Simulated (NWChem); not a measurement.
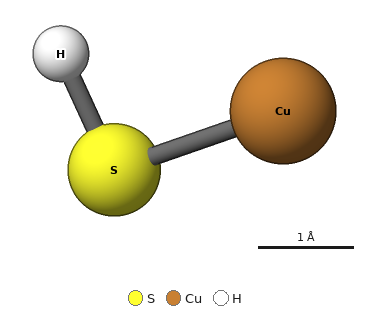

**Figure 1.** The input geometry (ball-and-stick view, seen at a tilt). Sticks mark near contacts.

# Single-point calculation of CuHS

CuHS, computed with M06-2X/6-31G*, RKS, dispersion D3(0) (NWChem 7.3.0).

The run did not end well.

### What the program printed
```
============================== echo of input deck ==============================
echo
start cuhs
title "CuHS M06-2X"
memory 2200 mb
charge 0

geometry units angstroms noautosym nocenter noautoz
  S    -1.664080    0.234340   -2.928830
  Cu   -2.107470    1.986750   -1.826370
  H    -1.856970   -0.579370   -1.874050
end

basis spherical bse
  * library 6-31G*
end

dft
  xc m06-2x
  disp vdw 3
  grid fine
  convergence energy 1e-08
  iterations 100
  mulliken
  noprint "final vectors analysis"
end

task dft
================================================================================

             Northwest Computational Chemistry Package (NWChem) 7.3.0
             --------------------------------------------------------

           Job information
           ---------------

    nwchem branch   = 7.3.0
    use scalapack   = T
    input           = cuhs.nw
    prefix          = cuhs.
    data base       = ./cuhs.db
    status          = startup
    nproc           =        1

           Memory information
           ------------------

    heap     =     72089600 doubles =      550.0 Mbytes
    stack    =     72089597 doubles =      550.0 Mbytes
    global   =    144179200 doubles =     1100.0 Mbytes (distinct from heap & stack)
    total    =    288358397 doubles =     2200.0 Mbytes
    verify   = yes
    hardfail = no

           Directory information
           ---------------------

  0 permanent = .
  0 scratch   = .

                                NWChem Input Module
                                -------------------

                                    CuHS M06-2X
                                    -----------

 Scaling coordinates for geometry "geometry" by  1.889725989
 (inverse scale =  0.529177249)

                             Geometry "geometry" -> ""
                             -------------------------

 Output coordinates in angstroms (scale by  1.889725989 to convert to a.u.)

  No.       Tag          Charge          X              Y              Z
 ---- ---------------- ---------- -------------- -------------- --------------
    1 S                   16.0000    -1.66408000     0.23434000    -2.92883000
    2 Cu                  29.0000    -2.10747000     1.98675000    -1.82637000
    3 H                    1.0000    -1.85697000    -0.57937000    -1.87405000

      Atomic Mass
      -----------

      S                 31.972070
      Cu                62.929800
      H                  1.007825

 Effective nuclear repulsion energy (a.u.)     128.2087390465

            Nuclear Dipole moment (a.u.)
            ----------------------------
        X                 Y               Z
 ---------------- ---------------- ----------------
  -169.3173320837   114.8685437911  -192.1852464221

            XYZ format geometry
            -------------------
     3
 geometry
 S                    -1.66408000     0.23434000    -2.92883000
 Cu                   -2.10747000     1.98675000    -1.82637000
 H                    -1.85697000    -0.57937000    -1.87405000

 ==============================================================================
                                internuclear distances
 ------------------------------------------------------------------------------
       center one      |      center two      | atomic units |  angstroms
 ------------------------------------------------------------------------------
    2 Cu               |   1 S                |     4.00111  |     2.11730
    3 H                |   1 S                |     2.54369  |     1.34607
 ------------------------------------------------------------------------------
                         number of included internuclear distances:          2
 ==============================================================================

 ==============================================================================
                                 internuclear angles
 ------------------------------------------------------------------------------
        center 1       |       center 2       |       center 3       |  degrees
 ------------------------------------------------------------------------------
    2 Cu               |   1 S                |   3 H                |    93.57
 ------------------------------------------------------------------------------
                            number of included internuclear angles:          1
 ==============================================================================

 Summary of "ao basis" -> "" (spherical)
 ------------------------------------------------------------------------------
       Tag                 Description            Shells   Functions and Types
 ---------------- ------------------------------  ------  ---------------------
 *                           6-31G*                   on all atoms

                                 NWChem DFT Module
                                 -----------------

                                    CuHS M06-2X

                      Basis "ao basis" -> "ao basis" (spherical)
                      -----
  [basis functions not shown]

 Summary of "ao basis" -> "ao basis" (spherical)
 ------------------------------------------------------------------------------
       Tag                 Description            Shells   Functions and Types
 ---------------- ------------------------------  ------  ---------------------
 S                           6-31G*                  8       18   4s3p1d
 Cu                          6-31G*                 12       34   5s4p2d1f
 H                           6-31G*                  2        2   2s

 Summary of "ao basis" -> "ao basis" (spherical)
 ------------------------------------------------------------------------------
       Tag                 Description            Shells   Functions and Types
 ---------------- ------------------------------  ------  ---------------------
 S                           6-31G*                  8       18   4s3p1d
 Cu                          6-31G*                 12       34   5s4p2d1f
 H                           6-31G*                  2        2   2s

  Caching 1-el integrals
  itol2e modified to match energy
  convergence criterion.
  tol_rho modified to match energy
  convergence criterion.

            General Information
            -------------------
          SCF calculation type: DFT
          Wavefunction type:  closed shell.
          No. of atoms     :     3
          No. of electrons :    46
           Alpha electrons :    23
            Beta electrons :    23
          Charge           :     0
          Spin multiplicity:     1
          Use of symmetry is: off; symmetry adaption is: off
          Maximum number of iterations: 100
          AO basis - number of functions:    54
                     number of shells:    22
          Convergence on energy requested:  1.00D-08
          Convergence on density requested:  1.00D-05
          Convergence on gradient requested:  5.00D-04

              XC Information
              --------------
                       M06-2X Method XC Functional
                     Hartree-Fock (Exact) Exchange  0.540
                        M06-2X Exchange Functional  1.000
                      M06-2X Correlation Potential  1.000

             Grid Information
             ----------------
          Grid used for XC integration:  fine
          Radial quadrature: Mura-Knowles
          Angular quadrature: Lebedev.
          Tag              B.-S. Rad. Rad. Pts. Rad. Cut. Ang. Pts.
          ---              ---------- --------- --------- ---------
          S                   1.00      123          10.0       770
          Cu                  1.35      140           9.0       974
          H                   0.35       60          10.0       590
          Grid pruning is: on
          Number of quadrature shells:   323
          Spatial weights used:  Erf1

          Convergence Information
          -----------------------
          Convergence aids based upon iterative change in
          total energy or number of iterations.
          Levelshifting, if invoked, occurs when the
          HOMO/LUMO gap drops below (HL_TOL):  1.00D-02
          DIIS, if invoked, will attempt to extrapolate
          using up to (NFOCK): 10 stored Fock matrices.

                    Damping( 0%)  Levelshifting(0.5)       DIIS
                  --------------- ------------------- ---------------
          dE  on:    start            ASAP                start
          dE off:    2 iters        100 iters           100 iters

      Screening Tolerance Information
      -------------------------------
          Density screening/tol_rho:  1.00D-11
          AO Gaussian exp screening on grid/accAOfunc:  18
          CD Gaussian exp screening on grid/accCDfunc:  20
          XC Gaussian exp screening on grid/accXCfunc:  20
          Schwarz screening/accCoul:  1.00D-09

      Dispersion Parameters
      ---------------------

             DFT-D3 Model
          s6 scale factor  :        1.000000000000
          s8 scale factor  :        0.000000000000
          sr6 scale factor :        1.619000000000
          sr8 scale factor :        1.000000000000
              vdW contrib  :       -0.000000737784

      Superposition of Atomic Density Guess
      -------------------------------------

 Sum of atomic energies:       -2036.60161961

      Non-variational initial energy
      ------------------------------

 Total energy =   -2036.511863
 1-e energy   =   -3089.376724
 2-e energy   =     924.656122
 HOMO         =      -0.327008
 LUMO         =      -0.134532

   Time after variat. SCF:      0.7

     ---------------------------------------------
      Total Density - Mulliken Population Analysis
     ---------------------------------------------

    Atom       Charge   Shell Charges
 -----------   ------   -------------------------------------------------------
    1 S   16    16.49   2.00  2.00  5.98  1.32  3.05  0.53  1.58  0.03
    2 Cu  29    28.77   2.00  2.00  6.00  2.00  6.00  0.49  0.12  0.21  0.01  6.70  3.25  0.00
    3 H    1     0.74   0.39  0.34
   Time prior to 1st pass:      0.7

 Grid_pts file          = ./cuhs.gridpts.0
 Record size in doubles =  12289        No. of grid_pts per rec  =   3070
 Max. records in memory =    114        Max. recs in file   = *********

           Memory utilization after 1st SCF pass:
           Heap Space remaining (MW):       37.13            37129672
          Stack Space remaining (MW):       72.09            72089164

   convergence    iter        energy       DeltaE   RMS-Dens  Diis-err    time
 ---------------- ----- ----------------- --------- --------- ---------  ------
 d= 0,ls=0.0,diis     1  -2038.7577184207 -2.17D+03  8.74D-02  1.68D+00     2.2
 d= 0,ls=0.5,diis     2  -2035.5059347062  3.25D+00  3.06D-02  4.39D+01     3.5
 d= 0,ls=0.5,diis     3  -2037.1268564163 -1.62D+00  2.34D-02  1.74D+01     4.9
 d= 0,ls=0.5,diis     4  -2037.8944564457 -7.68D-01  1.54D-02  6.54D+00     6.3
 d= 0,ls=0.5,diis     5  -2038.2130649438 -3.19D-01  1.25D-02  2.60D+00     7.6
 d= 0,ls=0.5,diis     6  -2038.3803751013 -1.67D-01  9.93D-03  6.64D-01     9.0
 d= 0,ls=0.5,diis     7  -2038.4512755890 -7.09D-02  6.59D-03  9.61D-02    10.3
  Resetting Diis
 d= 0,ls=0.5,diis     8  -2038.4892585717 -3.80D-02  5.82D-03  4.49D-02    11.6
 d= 0,ls=0.5,diis     9  -2038.5250920194 -3.58D-02  4.95D-03  6.14D-02    13.1
 d= 0,ls=0.5,diis    10  -2038.5526971279 -2.76D-02  6.37D-03  3.91D-02    14.5
 d= 0,ls=0.5,diis    11  -2038.5692015643 -1.65D-02  3.30D-03  5.97D-02    15.9
 d= 0,ls=0.5,diis    12  -2038.5828886673 -1.37D-02  5.26D-03  1.30D-02    17.3
 d= 0,ls=0.5,diis    13  -2038.5897276350 -6.84D-03  3.72D-03  6.07D-02    18.7
 d= 0,ls=0.5,diis    14  -2038.5957076836 -5.98D-03  2.35D-03  7.11D-02    20.1
 d= 0,ls=0.5,diis    15  -2038.6007799403 -5.07D-03  1.72D-03  5.47D-02    21.5
 d= 0,ls=0.5,diis    16  -2038.6044704009 -3.69D-03  1.33D-03  4.67D-02    22.9
 d= 0,ls=0.5,diis    17  -2038.6079287236 -3.46D-03  1.08D-03  3.74D-02    24.3
 d= 0,ls=0.5,diis    18  -2038.6110388221 -3.11D-03  1.04D-03  3.07D-02    25.7
 d= 0,ls=0.5,diis    19  -2038.6140545895 -3.02D-03  1.33D-03  2.74D-02    27.1
 d= 0,ls=0.5,diis    20  -2038.6176613039 -3.61D-03  1.41D-03  2.58D-02    28.5
 d= 0,ls=0.5,diis    21  -2038.6219266058 -4.27D-03  2.56D-03  2.26D-02    29.9
 d= 0,ls=0.5,diis    22  -2038.6292848506 -7.36D-03  1.86D-03  1.98D-02    31.3
 d= 0,ls=0.5,diis    23  -2038.6353782074 -6.09D-03  1.71D-03  2.87D-02    33.0
 d= 0,ls=0.5,diis    24  -2038.6416525182 -6.27D-03  1.72D-03  3.87D-02    34.5
 d= 0,ls=0.5,diis    25  -2038.6470509995 -5.40D-03  1.97D-03  6.67D-02    36.1
 d= 0,ls=0.5,diis    26  -2038.6543549886 -7.30D-03  1.61D-03  8.89D-02    37.7
 d= 0,ls=0.5,diis    27  -2038.6590417403 -4.69D-03  2.13D-03  1.30D-01    39.1
 d= 0,ls=0.5,diis    28  -2038.6661489447 -7.11D-03  2.61D-03  1.86D-01    40.5
 d= 0,ls=0.5,diis    29  -2038.6715527047 -5.40D-03  2.55D-03  2.75D-01    41.9
 d= 0,ls=0.5,diis    30  -2038.6821556014 -1.06D-02  2.72D-03  3.16D-01    43.3
 d= 0,ls=0.5,diis    31  -2038.6923014682 -1.01D-02  2.80D-03  3.72D-01    44.7
 d= 0,ls=0.5,diis    32  -2038.7031421458 -1.08D-02  3.15D-03  4.42D-01    46.0
 d= 0,ls=0.5,diis    33  -2038.7149583833 -1.18D-02  3.09D-03  5.14D-01    47.4
 d= 0,ls=0.5,diis    34  -2038.7273542066 -1.24D-02  2.90D-03  5.85D-01    48.8
 d= 0,ls=0.5,diis    35  -2038.7357373755 -8.38D-03  3.72D-03  6.96D-01    50.2
 d= 0,ls=0.5,diis    36  -2038.7479609799 -1.22D-02  3.12D-03  7.54D-01    51.5
 d= 0,ls=0.5,diis    37  -2038.7514991286 -3.54D-03  2.56D-03  9.00D-01    52.9
 d= 0,ls=0.5,diis    38  -2038.7564670543 -4.97D-03  1.88D-03  9.72D-01    54.3
 d= 0,ls=0.5,diis    39  -2038.7615223162 -5.06D-03  1.33D-03  9.97D-01    55.7
 d= 0,ls=0.5,diis    40  -2038.7696567642 -8.13D-03  1.03D-03  9.03D-01    57.2
 d= 0,ls=0.5,diis    41  -2038.7720359731 -2.38D-03  3.28D-03  9.12D-01    58.6
 d= 0,ls=0.5,diis    42  -2038.8085311931 -3.65D-02  5.33D-03  3.76D-01    60.0
 d= 0,ls=0.5,diis    43  -2038.8395447040 -3.10D-02  5.23D-03  4.27D-02    61.4
 d= 0,ls=0.5,diis    44  -2038.8523433720 -1.28D-02  3.39D-03  1.97D-02    62.9
 d= 0,ls=0.5,diis    45  -2038.8601633931 -7.82D-03  3.01D-03  1.12D-02    64.3
 d= 0,ls=0.5,diis    46  -2038.8663483245 -6.18D-03  2.74D-03  8.02D-03    65.7
 d= 0,ls=0.5,diis    47  -2038.8713656568 -5.02D-03  2.41D-03  5.85D-03    67.1
```

The run was set up as follows.

### Input file
```
echo
start cuhs
title "CuHS M06-2X"
memory 2200 mb
charge 0

geometry units angstroms noautosym nocenter noautoz
  S    -1.664080    0.234340   -2.928830
  Cu   -2.107470    1.986750   -1.826370
  H    -1.856970   -0.579370   -1.874050
end

basis spherical bse
  * library 6-31G*
end

dft
  xc m06-2x
  disp vdw 3
  grid fine
  convergence energy 1e-08
  iterations 100
  mulliken
  noprint "final vectors analysis"
end

task dft
```

Launched with:
```bash
nwchem cuhs.nw > cuhs.out
```

### Outcome

| quantity | value |
| --- | --- |
| outcome | stopped at the time limit |
| basis functions | 54 |
| hardware | 1 thread of Intel Xeon @ 2.50GHz (Skylake/Cascade Lake), 16 GiB of memory available, shared host |
| wall time | 68 s |
| peak memory | 0.12 GiB |

The run was cut off by its time limit, so the output is incomplete.
